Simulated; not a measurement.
# Amorphous Se: pair distribution functions

Amorphous Se at 4.30 g/cm³. 88 atoms were held at 1600 K for 1.5 ps with the machine-learned potential MACE-MP-0b2 and cooled to 300 K within 9.9 ps, a quench that leaves the atoms little time to order. After that the atoms were relaxed with RPBE in the fixed cell. At this density RPBE finds a pressure of 2.6 GPa: the cell would rather grow. g(r) compares the number of pairs at each distance with that of a uniform spread of atoms, here smoothed by 0.07 Å.

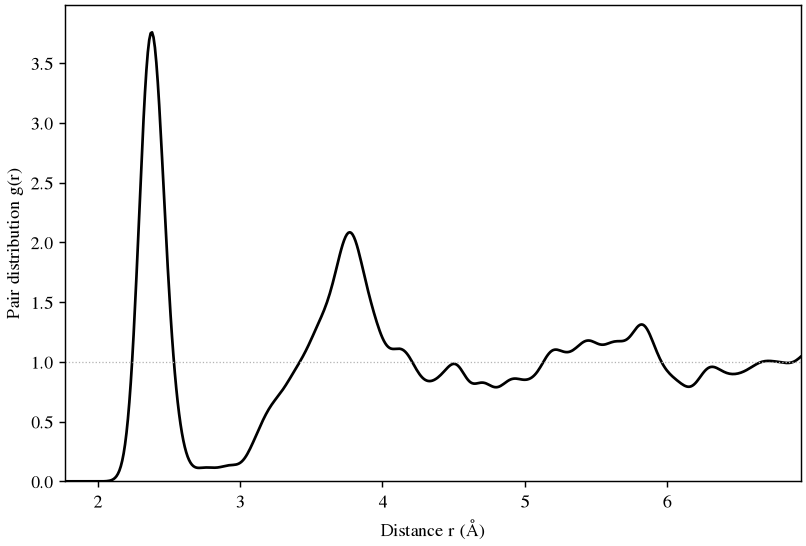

g(r) of Se–Se peaks at 2.4 Å. Counted to 2.8 Å, a Se atom has 2.0 Se neighbours on average. Beyond 6.9 Å, half the width of the box, the cell's own copies would show.

Unless a measurement is named, the values are calculated.

Run time: 28 min on 4 threads of Arm Neoverse V2, shared host (relaxation of atoms, RPBE, Se, 88 atoms, k-mesh 1×1×1, cutoff 420 eV).
